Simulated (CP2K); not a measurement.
**A workflow on doublet C2H5O**

Wanted: a single-point energy (doublet C2H5O, UMP2/pcseg-0), then the energy (singlet C2H5O−, MP2/pcseg-1), then a single-point energy (doublet C2H5O, UMP2/pcseg-1), then a single-point energy (singlet C2H5O−, MP2/aug-pcseg-1), then the energy (doublet C2H5O, UMP2/aug-pcseg-1) of C2H5O. 

Program for the calculation: CP2K 2026.2.

1 further run of the same task is left out (set aside as unsound or not needed).

## Step 1: Starting point

C2H5O has 8 atoms, charge 0, and is taken as a doublet. SMILES of the parent species: `CC[O-]`. Geometry: relaxed at GFN2-xTB. That shape belongs to the parent species and isn't relaxed for this state.

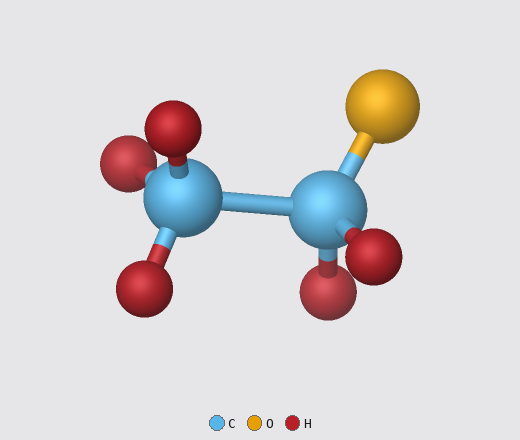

Viewed from a chosen angle; carbon blue, oxygen amber, hydrogen red.

## Step 2: A single-point energy at UMP2/pcseg-0 (run 1)

The input, molecule.xyz:

```xyz
8

C     -0.446280     0.594230    -0.263520
C      0.477670    -0.570660     0.267650
O      1.695330    -0.242880     0.563060
H     -1.454700     0.230950    -0.482150
H     -0.015560     1.016440    -1.170930
H     -0.506470     1.382800     0.486080
H      0.380600    -1.390740    -0.549500
H     -0.130580    -1.020160     1.149300
```

The input, molecule.inp:

```
&GLOBAL
 PROJECT molecule
 RUN_TYPE ENERGY
 PRINT_LEVEL MEDIUM
&END GLOBAL

&FORCE_EVAL
 METHOD QS
 &DFT
  BASIS_SET_FILE_NAME ./pcseg_0.basis
  POTENTIAL_FILE_NAME POTENTIAL
  MULTIPLICITY 2
  SPIN_POLARIZED T
  &QS
   METHOD GAPW
   EPS_DEFAULT 1.0E-10
  &END QS
  &MGRID
   CUTOFF 280
   REL_CUTOFF 50
   NGRIDS 4
  &END MGRID
  &POISSON
   PERIODIC NONE
   POISSON_SOLVER WAVELET
  &END POISSON
  &SCF
   SCF_GUESS ATOMIC
   EPS_SCF 1.0E-06
   MAX_SCF 50
   &OT
    MINIMIZER CG
    PRECONDITIONER FULL_ALL
   &END OT
   &OUTER_SCF
    EPS_SCF 1.0E-06
    MAX_SCF 5
   &END OUTER_SCF
  &END SCF
  &XC
   &XC_FUNCTIONAL NONE
   &END XC_FUNCTIONAL
   &HF
    FRACTION 1
    &SCREENING
     EPS_SCHWARZ 1.0E-09
    &END SCREENING
    &MEMORY
     MAX_MEMORY 1750
    &END MEMORY
   &END HF
   &WF_CORRELATION
    &MP2
     METHOD DIRECT_CANONICAL
    &END MP2
    MEMORY 1500
   &END WF_CORRELATION
  &END XC
  &PRINT
   &MOMENTS
    PERIODIC F
    REFERENCE COM
    MAX_MOMENT 1
   &END MOMENTS
   &MO_CUBES
    NLUMO 3
    NHOMO -1
    WRITE_CUBE F
   &END MO_CUBES
   &HIRSHFELD OFF
   &END HIRSHFELD
  &END PRINT
 &END DFT
 &SUBSYS
  &CELL
   ABC 14.4 14.4 14.4
   PERIODIC NONE
  &END CELL
  &TOPOLOGY
   COORD_FILE_NAME molecule.xyz
   COORD_FILE_FORMAT XYZ
   &CENTER_COORDINATES
   &END CENTER_COORDINATES
  &END TOPOLOGY
  &KIND C
   BASIS_SET pcseg-0
   POTENTIAL ALL
  &END KIND
  &KIND O
   BASIS_SET pcseg-0
   POTENTIAL ALL
  &END KIND
  &KIND H
   BASIS_SET pcseg-0
   POTENTIAL ALL
  &END KIND
 &END SUBSYS
&END FORCE_EVAL
```

Started as:

```sh
$ OMP_NUM_THREADS=2 cp2k.psmp -i molecule.inp > molecule.out 2>&1
```

The program printed:

```text
CP2K| version string:                                       CP2K version 2026.2
 CP2K| Input file name                                              molecule.inp

 GLOBAL| Basis set file name                                     ./pcseg_0.basis
 GLOBAL| Potential file name                                           POTENTIAL
 GLOBAL| Coordinate file name                                       molecule.xyz
 GLOBAL| Method name                                                        CP2K
 GLOBAL| Project name                                                   molecule
 GLOBAL| Run type                                                         ENERGY
 GLOBAL| FFT library                                                       FFTW3
 GLOBAL| Diagonalization library                                       ScaLAPACK
 GLOBAL| Global print level                                               MEDIUM
 GLOBAL| Total number of message passing processes                             1
 GLOBAL| Number of threads for this process                                    2
 GLOBAL| CPU model name                          AMD EPYC 9R45 96-Core Processor

 CELL| Volume [angstrom^3]:                                          2985.984000
 CELL| Vector a [angstrom]:      14.400     0.000     0.000   |a| =    14.400000
 CELL| Vector b [angstrom]:       0.000    14.400     0.000   |b| =    14.400000
 CELL| Vector c [angstrom]:       0.000     0.000    14.400   |c| =    14.400000
 CELL| Angle (b,c), alpha [degree]:                                    90.000000
 CELL| Angle (a,c), beta  [degree]:                                    90.000000
 CELL| Angle (a,b), gamma [degree]:                                    90.000000
 CELL| Numerically orthorhombic:                                             YES
 CELL| Periodicity                                                          NONE

 GENERATE|  Preliminary Number of Bonds generated:                             0
 GENERATE|  Achieved consistency in connectivity generation.

 DFT| Spin unrestricted (spin-polarized) Kohn-Sham calculation               UKS
 DFT| Multiplicity                                                             2
 DFT| Number of spin states                                                    2
 DFT| Charge                                                                   0
 DFT| Self-interaction correction (SIC)                                       NO
 DFT| Cutoffs: density                                              1.000000E-10
 DFT|          gradient                                             1.000000E-10
 DFT|          tau                                                  1.000000E-10
 DFT|          cutoff_smoothing_range                               0.000000E+00
 DFT| XC density smoothing                                                  NONE
 DFT| XC derivatives                                                          PW

 FUNCTIONAL| NO EXCHANGE-CORRELATION FUNCTIONAL USED.

 QS| Method:                                                                GAPW
 QS| Density plane wave grid type                        NON-SPHERICAL FULLSPACE
 QS| Number of grid levels:                                                    4
 QS| Density cutoff [a.u.]:                                                140.0
 QS| Multi grid cutoff [a.u.]: 1) grid level                               140.0
 QS|                           2) grid level                                46.7
 QS|                           3) grid level                                15.6
 QS|                           4) grid level                                 5.2
 QS| Grid level progression factor:                                          3.0
 QS| Relative density cutoff [a.u.]:                                        25.0
 QS| Interaction thresholds: eps_pgf_orb:                                1.0E-05
 QS|                         eps_filter_matrix:                          0.0E+00
 QS|                         eps_core_charge:                            1.0E-12
 QS|                         eps_rho_gspace:                             1.0E-10
 QS|                         eps_rho_rspace:                             1.0E-10
 QS|                         eps_gvg_rspace:                             1.0E-05
 QS|                         eps_ppl:                                    1.0E-02
 QS|                         eps_ppnl:                                   1.0E-07
 QS| GAPW|      One center basis from orbital basis primitives
 QS| GAPW|                   eps_fit:                                    1.0E-04
 QS| GAPW|                   eps_iso:                                    1.0E-12
 QS| GAPW|                   eps_svd:                                    1.0E-08
 QS| GAPW|                   eps_cpc:                                    1.0E-10
 QS| GAPW|   atom-r-grid: quadrature:                                     GC_LOG
 QS| GAPW|      atom-s-grid:  max l :                                          2
 QS| GAPW|      max_l_rho0 :                                                   2
 QS| GAPW|      At least one kind is NOT PAW, i.e. it has only soft AO
 QS| GAPW|      The NOT PAW atoms are treated fully GPW

 ATOMIC KIND INFORMATION

  1. Atomic kind: C                                     Number of atoms:       2

     Orbital Basis Set                                                   pcseg-0

       Number of orbital shell sets:                                           5
       Number of orbital shells:                                               5
[... 194 lines left out ...]
  Step     Update method      Time    Convergence         Total energy    Change
[... 19 lines left out ...]
  Core Hamiltonian energy:                                    -18.47955768795622
  Hartree energy:                                              46.11990950872579
  Exchange-correlation energy:                                  0.00000000000000
  Hartree-Fock Exchange energy:                               -20.20728669688695
[... 4 lines left out ...]
  Total energy:                                              -152.98608140241311
[... 1 line left out ...]
  outer SCF iter =    1 RMS gradient =   0.16E-04 energy =       -152.9860814024
[... 10 lines left out ...]
  Step     Update method      Time    Convergence         Total energy    Change
[... 18 lines left out ...]
  Core Hamiltonian energy:                                    -18.47949182280936
  Hartree energy:                                              46.11983219934667
  Exchange-correlation energy:                                  0.00000000000000
  Hartree-Fock Exchange energy:                               -20.20728968463972
[... 4 lines left out ...]
  Total energy:                                              -152.98608199371779
[... 1 line left out ...]
  outer SCF iter =    2 RMS gradient =   0.16E-05 energy =       -152.9860819937
[... 10 lines left out ...]
  Step     Update method      Time    Convergence         Total energy    Change
[... 18 lines left out ...]
  Core Hamiltonian energy:                                    -28.32961540097148
  Hartree energy:                                              42.71230758396896
  Exchange-correlation energy:                                  0.00000000000000
  Hartree-Fock Exchange energy:                               -26.03776284609692
[... 4 lines left out ...]
  Total energy:                                              -170.72914831095940
[... 1 line left out ...]
  outer SCF iter =    3 RMS gradient =   0.16E-02 energy =       -170.7291483110
[... 10 lines left out ...]
  Step     Update method      Time    Convergence         Total energy    Change
  ------------------------------------------------------------------------------
     1 OT CG       0.15E+00    2.3     0.04913971      -170.7301279697 -9.80E-04
     - OT LS       0.42E-01    0.9                     -170.4659908134
     2 OT CG       0.42E-01    1.1     0.04813998      -170.4919864044  2.38E-01
[... 95 lines of this table left out ...]
    50 OT CG       0.55E-13    1.2     0.04776008      -170.4487836558  1.71E-13

  Leaving inner SCF loop after reaching    50 steps.

  Electronic density on regular grids:        -18.6497935339        6.3502064661
  Core density on regular grids:                4.9999999992      -20.0000000008
  Hard and soft densities (Lebedev):          -27.5796591429      -20.5294067096
  Total Rho_soft + Rho1_hard - Rho1_soft      -25.7000459672
  Total charge density (r-space):             -20.7000459680
  Total Rho_soft + Rho0_soft (g-space):        -0.7000458983

  Overlap energy of the core charge distribution:               0.00000305137368
  Self energy of the core charge distribution:               -138.18798326031791
  Core Hamiltonian energy:                                    -28.22568783137921
  Hartree energy:                                              42.88094750361994
  Exchange-correlation energy:                                  0.00000000000000
  Hartree-Fock Exchange energy:                               -25.95344902158766

  GAPW| Exc from hard and soft atomic rho1:                     0.00000000000000
  GAPW| local Eh = 1 center integrals:                        -20.96261409753880

  Total energy:                                              -170.44878365582997

  outer SCF iter =    4 RMS gradient =   0.48E-01 energy =       -170.4487836558

  ----------------------------------- OT ---------------------------------------
  Minimizer      : CG                  : conjugate gradient
  Preconditioner : FULL_ALL            : diagonalization, state selective
  Precond_solver : DEFAULT
  Line search    : 2PNT                : 2 energies, one gradient
  stepsize       :    0.15000000                  energy_gap     :    0.08000000
  eps_taylor     :   0.10000E-15                  max_taylor     :             4
  ----------------------------------- OT ---------------------------------------

  Step     Update method      Time    Convergence         Total energy    Change
  ------------------------------------------------------------------------------
     1 OT CG       0.15E+00    2.4     0.07606184      -170.4487836558  1.71E-13
     - OT LS       0.19E-01    0.9                     -168.0484021069
     2 OT CG       0.19E-01    1.2     0.07524608      -170.0403934746  4.08E-01
[... 95 lines of this table left out ...]
    50 OT CG       0.72E-13    1.2     0.07514317      -169.9956239772  1.48E-12

  Leaving inner SCF loop after reaching    50 steps.

  Electronic density on regular grids:        -18.6501008324        6.3498991676
  Core density on regular grids:                4.9999999992      -20.0000000008
  Hard and soft densities (Lebedev):          -27.5568095255      -20.5273457598
  Total Rho_soft + Rho1_hard - Rho1_soft      -25.6795645981
  Total charge density (r-space):             -20.6795645989
  Total Rho_soft + Rho0_soft (g-space):        -0.6795645302

  Overlap energy of the core charge distribution:               0.00000305137368
  Self energy of the core charge distribution:               -138.18798326031791
  Core Hamiltonian energy:                                    -27.99434165614678
  Hartree energy:                                              43.05667524227648
  Exchange-correlation energy:                                  0.00000000000000
  Hartree-Fock Exchange energy:                               -25.84461796043119

  GAPW| Exc from hard and soft atomic rho1:                     0.00000000000000
  GAPW| local Eh = 1 center integrals:                        -21.02535939397482

  Total energy:                                              -169.99562397722053

  outer SCF iter =    5 RMS gradient =   0.75E-01 energy =       -169.9956239772

  ----------------------------------- OT ---------------------------------------
  Minimizer      : CG                  : conjugate gradient
  Preconditioner : FULL_ALL            : diagonalization, state selective
  Precond_solver : DEFAULT
  Line search    : 2PNT                : 2 energies, one gradient
  stepsize       :    0.15000000                  energy_gap     :    0.08000000
  eps_taylor     :   0.10000E-15                  max_taylor     :             4
  ----------------------------------- OT ---------------------------------------

  Step     Update method      Time    Convergence         Total energy    Change
  ------------------------------------------------------------------------------
     1 OT CG       0.15E+00    2.4     0.08723959      -169.9956239772  1.48E-12
     - OT LS       0.19E-01    1.0                     -166.8762066605
     2 OT CG       0.19E-01    1.3     0.08605028      -169.4538880483  5.42E-01
[... 95 lines of this table left out ...]
    50 OT CG       0.65E-13    1.1     0.08589948      -169.3947772280  1.73E-12

  Leaving inner SCF loop after reaching    50 steps.

  Electronic density on regular grids:        -18.6502425871        6.3497574129
  Core density on regular grids:                4.9999999992      -20.0000000008
  Hard and soft densities (Lebedev):          -27.5274862080      -20.5254892465
  Total Rho_soft + Rho1_hard - Rho1_soft      -25.6522395486
  Total charge density (r-space):             -20.6522395493
  Total Rho_soft + Rho0_soft (g-space):        -0.6522394820

  Overlap energy of the core charge distribution:               0.00000305137368
  Self energy of the core charge distribution:               -138.18798326031791
  Core Hamiltonian energy:                                    -27.68238944837351
  Hartree energy:                                              43.29006787174843
  Exchange-correlation energy:                                  0.00000000000000
  Hartree-Fock Exchange energy:                               -25.71131821790462

  GAPW| Exc from hard and soft atomic rho1:                     0.00000000000000
  GAPW| local Eh = 1 center integrals:                        -21.10315722453608

  Total energy:                                              -169.39477722800999

  outer SCF iter =    6 RMS gradient =   0.86E-01 energy =       -169.3947772280
  outer SCF loop FAILED to converge after    6 iterations or  594 steps

 *******************************************************************************
 *   ___                                                                       *
 *  /   \                                                                      *
 * [ABORT]                                                                     *
 *  \___/     SCF run NOT converged. To continue the calculation regardless,   *
 *    |             please set the keyword IGNORE_CONVERGENCE_FAILURE.         *
 *  O/|                                                                        *
 * /| |                                                                        *
 * / \                                                            qs_scf.F:702 *
 *******************************************************************************

 ===== Routine Calling Stack =====

            3 scf_env_do_scf
            2 qs_energies
            1 CP2K
```

Wall time 10 min (2 threads of AMD EPYC 9R45 (Zen 5), shared host); peak memory 1.4 GiB.

No converged result was reached.

## Step 3: The singlet anion: a single-point energy at MP2/pcseg-1 (run 2)

molecule.xyz is that of step 2.

The input, job.inp:

```
&GLOBAL
   PROJECT_NAME job
   RUN_TYPE ENERGY
   PRINT_LEVEL MEDIUM
&END GLOBAL

&FORCE_EVAL
   METHOD QUICKSTEP
   &DFT
      BASIS_SET_FILE_NAME ./pcseg_1.basis
      POTENTIAL_FILE_NAME POTENTIAL
      CHARGE -1
      &QS
         METHOD GAPW
         EPS_DEFAULT 1.0E-10
      &END QS
      &MGRID
         CUTOFF 280
         REL_CUTOFF 50
         NGRIDS 4
      &END MGRID
      &POISSON
         PERIODIC NONE
         POISSON_SOLVER WAVELET
      &END POISSON
      &SCF
         SCF_GUESS ATOMIC
         EPS_SCF 1.0E-06
         MAX_SCF 40
         &OT
            MINIMIZER DIIS
            PRECONDITIONER FULL_ALL
         &END OT
         &OUTER_SCF
            EPS_SCF 1.0E-06
            MAX_SCF 8
         &END OUTER_SCF
      &END SCF
      &XC
         &XC_FUNCTIONAL NONE
         &END XC_FUNCTIONAL
         &HF
            FRACTION 1
            &SCREENING
               EPS_SCHWARZ 1.0E-09
            &END SCREENING
            &MEMORY
               MAX_MEMORY 1750
            &END MEMORY
         &END HF
         &WF_CORRELATION
            &MP2
               METHOD DIRECT_CANONICAL
            &END MP2
            MEMORY 1500
         &END WF_CORRELATION
      &END XC
      &PRINT
         &MOMENTS
            PERIODIC F
            REFERENCE COM
            MAX_MOMENT 1
         &END MOMENTS
         &MO_CUBES
            NLUMO 5
            NHOMO -1
            WRITE_CUBE F
         &END MO_CUBES
         &HIRSHFELD OFF
         &END HIRSHFELD
      &END PRINT
   &END DFT
   &SUBSYS
      &CELL
         ABC 14.4 14.4 14.4
         PERIODIC NONE
      &END CELL
      &TOPOLOGY
         COORD_FILE_NAME molecule.xyz
         COORD_FILE_FORMAT XYZ
         &CENTER_COORDINATES
         &END CENTER_COORDINATES
      &END TOPOLOGY
      &KIND C
         BASIS_SET pcseg-1
         POTENTIAL ALL
      &END KIND
      &KIND O
         BASIS_SET pcseg-1
         POTENTIAL ALL
      &END KIND
      &KIND H
         BASIS_SET pcseg-1
         POTENTIAL ALL
      &END KIND
   &END SUBSYS
&END FORCE_EVAL
```

Started as:

```sh
$ OMP_NUM_THREADS=2 cp2k.psmp -i job.inp > job.out 2>&1
```

The program printed, shortened:

```text
CP2K| version string:                                       CP2K version 2026.2
[...]
 GLOBAL| Method name                                                        CP2K
[...]
 GLOBAL| Run type                                                         ENERGY
[...]
 DFT| Spin restricted Kohn-Sham (RKS) calculation                            RKS
 DFT| Multiplicity                                                             1
[...]
 DFT| Charge                                                                  -1
[...]
 QS| Method:                                                                GAPW
[...]
 QS| Density cutoff [a.u.]:                                                140.0
[...]
 QS| Relative density cutoff [a.u.]:                                        25.0
[...]
                             - Atoms:                                          8
[...]
                             - Spherical basis functions:                     67
[...]
 Number of electrons:                                                         26
[...]
     1 OT DIIS     0.15E+00    2.1     0.53818182      -139.0028089949 -1.39E+02
[...]
     3 OT DIIS     0.15E+00    1.0     0.00000034      -153.3999100254 -6.63E-10
  *** SCF run converged in     3 steps ***
[...]
  Overlap energy of the core charge distribution:               0.00000305137368
  Self energy of the core charge distribution:               -138.18798326031791
  Core Hamiltonian energy:                                    -18.33962398872695
  Hartree energy:                                              47.71098426756406
  Exchange-correlation energy:                                  0.00000000000000
  Hartree-Fock Exchange energy:                               -20.58382388657265
[...]
  Dipole moment [Debye]
    X= -0.3282177E+01 Y=  0.8638598E+00 Z= -0.1176862E+01  Total=      3.5922058
[...]
 HOMO - LUMO gap [eV] :   12.007495
[...]
 ENERGY| Total FORCE_EVAL ( QS ) energy [hartree]           -153.897068077316561
[...]
```

Run time: 46 s. Hardware: 2 threads of AMD EPYC 9R45 (Zen 5), shared host; peak memory 1.3 GiB.

Run 3 isn't shown in full; the table further down has it.

(Part 1 of 2 ends here.)
